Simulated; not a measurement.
```xyz
13

C    -2.6373    0.3745    0.5435
Ga   -0.7827    0.1474    1.2303
B     0.8740   -0.0812    0.0506
C     2.0774    0.5149   -0.7398
C     1.8802   -0.9886   -0.7196
H    -3.0568    1.3201    0.9268
H    -2.7055    0.3784   -0.5542
H    -3.2738   -0.4381    0.9334
H    -0.6269    0.1444    2.8082
H     1.8758    1.0603   -1.6705
H     2.9138    0.9437   -0.1735
H     2.5797   -1.6035   -0.1396
H     1.5404   -1.4872   -1.6361
```

Level of theory: RKS B3LYP/def2-SVP.

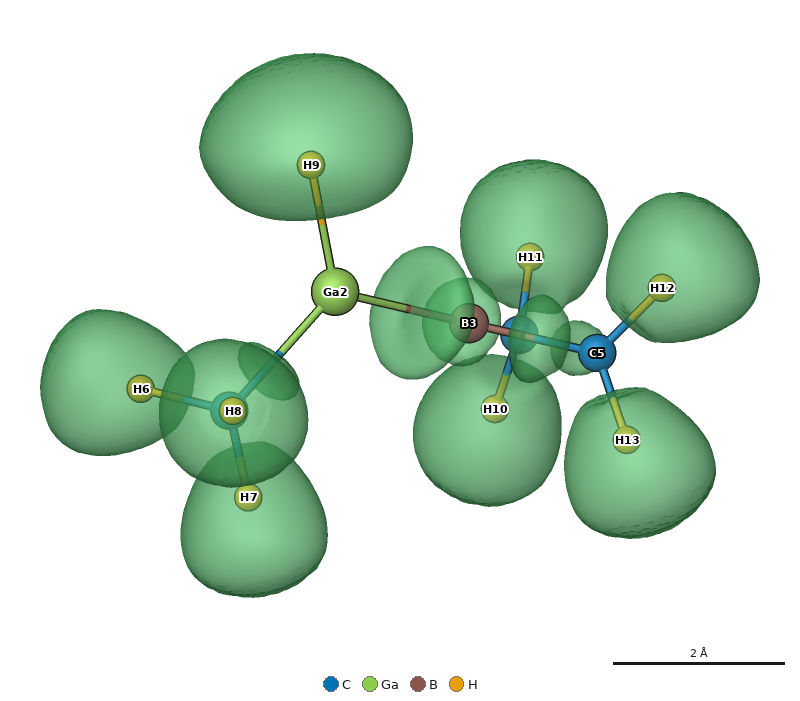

C3H8BGa. Isosurface of the electron localisation function at 0.85 (green), seen at an oblique angle. Core shells and regions of very low density are left out.

Describe the localisation domains.

The surface consists of two regions between bonded B–C atoms (shared pairs), one region between bonded C–C atoms (shared pairs), eight regions around hydrogen nuclei, one lobe of the valence shell of B pointing towards Ga (polar bonds) and one lobe of the valence shell of C pointing towards Ga (polar bonds).

Values along some short contacts:
C–C (1.52 Å): the ELF peaks at about 0.90 between the atoms; localised, covalent bonding. C–B (1.56 Å): the ELF peaks at about 0.90 between the atoms; a covalent bond.

Cost: the B3LYP/def2-SVP relaxation behind this (13 atoms in its input) took 65 s of wall time on 2 threads of Arm Neoverse N1, with a peak memory of 0.32 GiB. Command: `dft run input.yaml --threads 2 --pin off --max-ram 3072MiB --backend cpu --events-out ev --progress --plain --runs-dir out`. The host was shared, so the time is rough. The program was a development build.
